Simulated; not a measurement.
# C16H11NS (SMILES c1ccc2c(c1)sc1ccc(-n3cccc3)cc12): RPA@CAM-B3LYP/cc-pV(D+d)Z (density fitting with cc-pVTZ-jkfit, def2-TZVP-rifit for correlation)

Aim: the vertical ionisation energy of C16H11NS at RPA@CAM-B3LYP/cc-pV(D+d)Z (density fitting with cc-pVTZ-jkfit, def2-TZVP-rifit for correlation), from 2 runs. 

Program for the calculation: unnamed code.

**1. The system as given**

C16H11NS has 29 atoms, charge 0, and is taken as a singlet. SMILES: `c1ccc2c(c1)sc1ccc(-n3cccc3)cc12`. The shape is that of a GFN2-xTB optimisation.

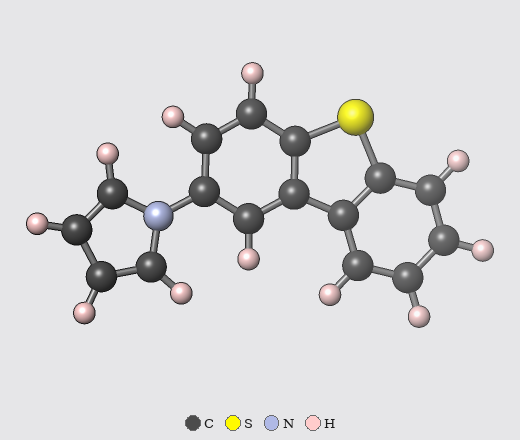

The structure, seen from a chosen angle (carbon dark grey, sulfur yellow, nitrogen light blue, hydrogen pink).

**2. The energy at RPA@CAM-B3LYP/cc-pV(D+d)Z (density fitting with cc-pVTZ-jkfit, def2-TZVP-rifit for correlation)**

Contents of job.yaml:

```yaml
crystal:
  periodic: [false, false, false]
  atoms:
    - {symbol: C, position_ang: [-4.893480, 0.759600, -0.000000]}
    - {symbol: C, position_ang: [-3.925230, 1.759290, -0.000000]}
    - {symbol: C, position_ang: [-2.582830, 1.441090, 0.000000]}
    - {symbol: C, position_ang: [-2.191880, 0.105180, 0.000000]}
    - {symbol: C, position_ang: [-3.183160, -0.891050, 0.000000]}
    - {symbol: C, position_ang: [-4.531320, -0.573390, 0.000000]}
    - {symbol: S, position_ang: [-2.515590, -2.509050, 0.000000]}
    - {symbol: C, position_ang: [-0.892340, -1.860930, 0.000000]}
    - {symbol: C, position_ang: [0.284430, -2.589610, -0.000000]}
    - {symbol: C, position_ang: [1.488230, -1.918160, -0.000000]}
    - {symbol: C, position_ang: [1.547170, -0.516100, 0.000000]}
    - {symbol: N, position_ang: [2.781060, 0.142130, 0.000000]}
    - {symbol: C, position_ang: [2.973920, 1.499240, 0.000000]}
    - {symbol: C, position_ang: [4.310950, 1.761930, -0.000000]}
    - {symbol: C, position_ang: [4.977130, 0.517490, -0.000000]}
    - {symbol: C, position_ang: [4.017390, -0.449810, 0.000000]}
    - {symbol: C, position_ang: [0.356560, 0.203250, 0.000000]}
    - {symbol: C, position_ang: [-0.865220, -0.457240, 0.000000]}
    - {symbol: H, position_ang: [-5.939200, 1.027690, -0.000000]}
    - {symbol: H, position_ang: [-4.230370, 2.794940, -0.000000]}
    - {symbol: H, position_ang: [-1.835720, 2.220330, 0.000000]}
    - {symbol: H, position_ang: [-5.275290, -1.354770, -0.000000]}
    - {symbol: H, position_ang: [0.259460, -3.668010, -0.000000]}
    - {symbol: H, position_ang: [2.394230, -2.499990, -0.000000]}
    - {symbol: H, position_ang: [2.162270, 2.196490, 0.000000]}
    - {symbol: H, position_ang: [4.767280, 2.731980, -0.000000]}
    - {symbol: H, position_ang: [6.037360, 0.359060, -0.000000]}
    - {symbol: H, position_ang: [4.148460, -1.511720, -0.000000]}
    - {symbol: H, position_ang: [0.355720, 1.280110, 0.000000]}
basis:
  gaussian:
    orbitals: cc-pV_D+d_Z.json
    fitting: {mean_field: cc-pVTZ-jkfit, correlation: def2-TZVP-rifit.json}
accuracy: high
hamiltonian: {xc: {name: CAM-B3LYP}}
correlation: {method: rpa, frozen_orbitals: {C: 1, H: 0, "N": 1, S: 5}}
```

The basis set cc-pV(D+d)Z is read from a file made from the Basis Set Exchange's data (not shown).

Launch:

```sh
$ dft run job.yaml --threads 8 --pin off --max-ram 17400MiB --events-out events.jsonl --progress --plain --runs-dir runs
```

Standard output:

```text
Warning: RAYON_NUM_THREADS=8 ignored (pool sized by the plan → 8); use --threads N
Functional definition: CAM-B3LYP
  name "CAM-B3LYP"
  parameter alpha = 0.19
  parameter beta = 0.46
  parameter omega = 0.33/bohr
  parameter ac = 0.81
  exchange = (1 - alpha - beta)*b88_x + beta*b88_x_sr(omega) + alpha*exact_x + beta*exact_x_lr(omega)
  correlation = (1 - ac)*vwn5_c + ac*lyp_c
1794 factors; integrals over basis functions are off by at most 1.1e0 eV
1570 factors; integrals over basis functions are off by at most 4.3e-1 eV
1794 factors; integrals over basis functions are off by at most 4.9e-8 eV
mean field evaluation 1: about -29075.8079 eV, gradient 6.6e1 eV
mean field evaluation 2: about -29075.8008 eV, gradient 6.6e1 eV
mean field evaluation 4: about -29087.3737 eV, gradient 8.3e0 eV
mean field evaluation 8: about -29087.5560 eV, gradient 1.3e-1 eV
mean field evaluation 16: about -29087.5559 eV, gradient 5.0e-4 eV
mean field -29087.55590536 eV, -1068.9479632686 hartree, gradient 1.4e-8 eV, S^2 0.000000; 0 other end points of the search recorded, 0 dependent functions left out
22 core orbitals not correlated: weight in the atoms' cores, before any rotation towards them, 1.000 or more for the frozen orbitals, at most 0.000 for the correlated occupied ones
reference -28959.93280959 eV, -1064.2579010050 hartree; 43, 43 occupied and 251, 251 virtual orbitals, 1570 factors
Total energy: -29042.56674245 eV, -1067.2946420262 hartree
```

It took 31 s on 8 threads of Arm Neoverse V1, shared host; peak memory 3.1 GiB.

**3. The doublet cation at the same level**

job.yaml: that of step 2 with these lines changed.

```diff
@@ -36,4 +36,6 @@
     fitting: {mean_field: cc-pVTZ-jkfit, correlation: def2-TZVP-rifit.json}
-accuracy: high
+total_charge: 1
+magnetization: {spin_polarized: true, initial_magnetization: 1}
 hamiltonian: {xc: {name: CAM-B3LYP}}
 correlation: {method: rpa, frozen_orbitals: {C: 1, H: 0, "N": 1, S: 5}}
+accuracy: high
```

The basis set cc-pV(D+d)Z is read from a file made from the Basis Set Exchange's data (not shown).

Launch:

```sh
$ dft run job.yaml --threads 8 --pin off --max-ram 17400MiB --events-out events.jsonl --progress --plain --runs-dir runs
```

Standard output (excerpt; [...] marks lines left out):

```text
Warning: RAYON_NUM_THREADS=8 ignored (pool sized by the plan → 8); use --threads N
Functional definition: CAM-B3LYP
  name "CAM-B3LYP"
[...]
1794 factors; integrals over basis functions are off by at most 1.1e0 eV
1570 factors; integrals over basis functions are off by at most 4.3e-1 eV
1794 factors; integrals over basis functions are off by at most 4.9e-8 eV
[...]
mean field -29080.12237019 eV, -1068.6747858897 hartree, gradient 9.3e-8 eV, S^2 0.770621; 8 other end points of the search recorded, 0 dependent functions left out
22 core orbitals not correlated: weight in the atoms' cores, before any rotation towards them, 1.000 or more for the frozen orbitals, at most 0.000 for the correlated occupied ones
reference -28953.07531476 eV, -1064.0058927183 hartree; 43, 42 occupied and 251, 252 virtual orbitals, 1570 factors
Total energy: -29035.33922249 eV, -1067.0290355667 hartree
```

Wall time 2.7 min (8 threads of Arm Neoverse V1, shared host); peak memory 4.5 GiB.

**4. Summary of results**

Level: RPA@CAM-B3LYP/cc-pV(D+d)Z (density fitting with cc-pVTZ-jkfit, def2-TZVP-rifit for correlation), 22 core orbitals frozen.

| quantity | value |
| --- | --- |
| singlet C16H11NS: total energy | -1067.29464 Eh |
| singlet C16H11NS: RPA correlation energy (valence) | -3036.7 mEh |
| doublet cation: total energy | -1067.02904 Eh |
| doublet cation: RPA correlation energy (valence) | -3023.1 mEh |
| doublet cation: ⟨S²⟩ | 0.771 |
| vertical ionisation energy (to the doublet cation) | 7.228 eV |

What this shows: The vertical ionisation energy comes to 7.23 eV (697 kJ/mol).
